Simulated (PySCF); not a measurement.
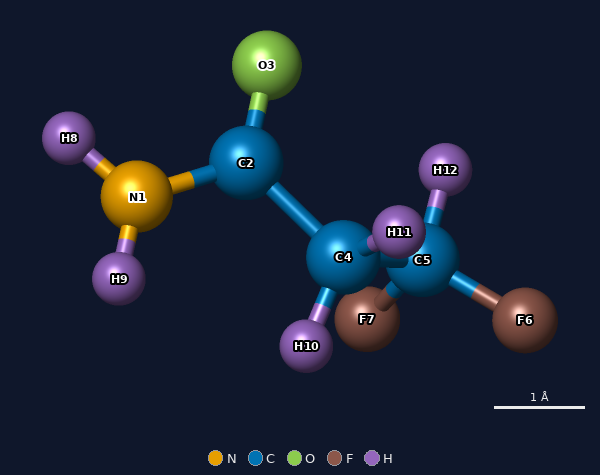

**Figure 1.** The structure as given in the input (ball-and-stick view, seen at a tilt; atoms are numbered from 1 in the order of the input). Bond lengths as drawn: C–C 1.52 to 1.53 Å, C–F 1.36 Å, C–H 1.09 to 1.10 Å, C–N 1.35 Å, C–O 1.21 Å and H–N 1.00 to 1.01 Å.

C3H5F2NO: spin–spin coupling calculation

- system: C3H5F2NO, SMILES NC(=O)CC(F)F
- method: OPBE/cc-pVDZ indirect spin-spin coupling, non-relativistic, gas phase (PySCF 2.14.0)

Some settings of this run were made unusual or wrong on purpose. The geometry comes from this level: GFN2-xTB. Figures and captions count atoms from 1; the log counts them from 0 in places.

### Input file
```
{"job": {"kind": "j", "xc": "OPBE", "basis": "cc-pVDZ", "scf": {"conv": 0.001, "max_cycle": 83}}, "charge": 0, "multiplicity": 1}
N      1.972535    -0.353489     0.188137
C      0.863007     0.398714     0.331550
O      0.774935     1.296999     1.133771
C     -0.275795     0.044454    -0.624120
C     -1.594676     0.071544     0.132358
F     -2.644969     0.082991    -0.724813
F     -1.736057    -1.053398     0.875721
H      2.754844    -0.171683     0.795784
H      2.029572    -1.127233    -0.449018
H     -0.139549    -0.935608    -1.081325
H     -0.322688     0.805780    -1.405274
H     -1.679959     0.940242     0.801201
```

The first line tells a small driver script what to run in PySCF; the rest is the geometry in Å.

Machine: 1 CPU thread, shared host.

Launched with:
```bash
OMP_NUM_THREADS=1 python <driver script> task.json out
```

### Log
```
final grid: 105896 points
cycle   1  E = -446.6036122851  dE =  1.053e+00  |g| = 1.086e+00  |ddm| = 6.485e+00
cycle   2  E = -445.1033539636  dE =  1.500e+00  |g| = 2.755e+00  |ddm| = 4.911e+00
cycle   3  E = -446.7459237895  dE = -1.643e+00  |g| = 6.044e-01  |ddm| = 3.978e+00
cycle   4  E = -446.8203104151  dE = -7.439e-02  |g| = 1.803e-01  |ddm| = 9.244e-01
cycle   5  E = -446.8257201385  dE = -5.410e-03  |g| = 6.877e-02  |ddm| = 2.882e-01
cycle   6  E = -446.8268069027  dE = -1.087e-03  |g| = 1.650e-02  |ddm| = 1.204e-01
cycle   7  E = -446.8268735275  dE = -6.662e-05  |g| = 4.918e-03  |ddm| = 2.591e-02
converged SCF energy = -446.8268735275

Indirect spin-spin couplings (Hz)
  i      j    bonds     total        FC       PSO       DSO        SD
  0 N    1 C    1    -23.177   -25.781     2.813    -0.124    -0.086
  0 N    2 O    2      0.770     2.137    -2.024    -0.020     0.676
  0 N    3 C    2     -9.428    -9.611     0.170    -0.006     0.019
  0 N    4 C    3     -0.471    -0.472    -0.034     0.013     0.022
  0 N    5 F    4     -1.850    -1.769    -0.199     0.105     0.013
  0 N    7 H    1    -81.128   -78.742    -1.921    -0.346    -0.119
  0 N    8 H    1    -79.158   -76.574    -2.060    -0.351    -0.173
  0 N    9 H    3      0.297     0.283     0.051    -0.068     0.031
  0 N   10 H    3     -0.012    -0.082    -0.035     0.094     0.010
  1 C    2 O    1     11.032     0.641    10.519    -0.128         -
  1 C    3 C    1     55.136    55.915    -1.123     0.344         -
  1 C    4 C    2     -1.259    -1.296    -0.091     0.127         -
  1 C    5 F    3     13.831    14.102    -0.239    -0.195     0.163
  1 C    6 F    3     -0.562    -1.426     0.535     0.155     0.173
  1 C    7 H    2     -0.580     0.664    -0.786    -0.458         -
  1 C    8 H    2      5.059     6.283    -0.728    -0.496         -
  1 C    9 H    2     -2.618    -2.498    -0.268     0.148         -
  1 C   10 H    2     -4.377    -4.517    -0.073     0.213         -
  1 C   11 H    3      0.888     0.917    -0.301     0.272         -
  2 O    3 C    2     -0.807    -1.732     0.907     0.018         -
  2 O    4 C    3     -1.519    -1.619     0.132    -0.032         -
  2 O    6 F    4     -0.538    -0.240    -0.550     0.038     0.214
  2 O    7 H    3      1.733     0.276     1.382     0.075         -
  2 O    8 H    3      0.637    -0.898     1.079     0.456         -
  2 O    9 H    3     -0.496    -1.036     0.233     0.307         -
  2 O   10 H    3     -0.692    -0.797     0.008     0.097         -
  2 O   11 H    4      0.271     0.229     0.280    -0.238         -
  3 C    4 C    1     56.364    57.369    -1.349     0.344         -
  3 C    5 F    2     22.449    25.255    -3.574     0.042     0.726
  3 C    6 F    2     20.693    22.775    -2.847     0.065     0.700
  3 C    7 H    3      5.357     5.593     0.336    -0.573         -
  3 C    8 H    3     -0.287    -0.366    -0.077     0.156         -
  3 C    9 H    1    131.256   129.587     0.523     1.147         -
  3 C   10 H    1    134.924   133.290     0.529     1.105         -
  3 C   11 H    2      7.678     7.699    -0.039     0.018         -
  4 C    5 F    1   -261.381  -261.559   -10.366     1.138     9.406
  4 C    6 F    1   -265.194  -264.513   -11.089     1.166     9.242
  4 C    7 H    4      0.821     0.887     0.239    -0.305         -
  4 C    8 H    4      0.190     0.194     0.117    -0.121         -
  4 C    9 H    2     -5.037    -5.005    -0.203     0.170         -
  4 C   10 H    2     -2.810    -2.838    -0.182     0.210         -
  4 C   11 H    1    173.766   173.141    -0.934     1.559         -
  5 F    6 F    2    277.479    83.961   115.857    -0.415    78.076
  5 F    7 H    5      1.328     1.696     0.892    -1.295     0.036
  5 F    8 H    5     -0.243    -0.104     0.647    -0.739    -0.047
  5 F    9 H    3      1.486     1.852     0.093    -0.235    -0.224
  5 F   10 H    3      2.987     2.345     0.864     0.355    -0.577
  5 F   11 H    2     43.803    47.220     0.703    -0.759    -3.362
  6 F    7 H    5     -0.215    -0.077     0.789    -0.880    -0.047
  6 F    8 H    5     -0.165    -0.039     0.122    -0.174    -0.075
  6 F    9 H    3      7.421     7.660    -0.203     0.428    -0.464
  6 F   10 H    3     19.144    21.504    -0.230    -1.950    -0.180
  6 F   11 H    2     45.427    48.629     0.922    -0.645    -3.479
  7 H    8 H    2     -0.182     0.665     4.929    -5.777         -
  7 H    9 H    4     -0.408     0.199     1.451    -2.058         -
  7 H   10 H    4     -1.330    -0.716     1.382    -1.996         -
  7 H   11 H    5     -0.439    -0.066     0.864    -1.237         -
  8 H    9 H    4      0.558    -0.220    -1.670     2.448         -
  8 H   10 H    4     -0.519    -0.360     0.509    -0.668         -
  8 H   11 H    5     -0.433    -0.039     0.964    -1.357         -
  9 H   10 H    2    -13.222   -13.092     1.603    -1.733         -
  9 H   11 H    3      4.660     5.510     1.762    -2.612         -
 10 H   11 H    3     -0.053    -0.134     0.442    -0.360         -
```

### What the run reported

```csv
quantity,value
outcome,converged
total energy,−446.826874 hartree
HOMO,−5.77 eV
LUMO,−0.25 eV
dipole moment,3.75 D
wall time,13 s
peak memory,0.49 GiB
```

Some settings of this run were drawn to be unusual or wrong. It converged; results that depend on the unusual settings are not reference values.

Hardware: one thread of Arm Neoverse V1. The machine was shared with other jobs.
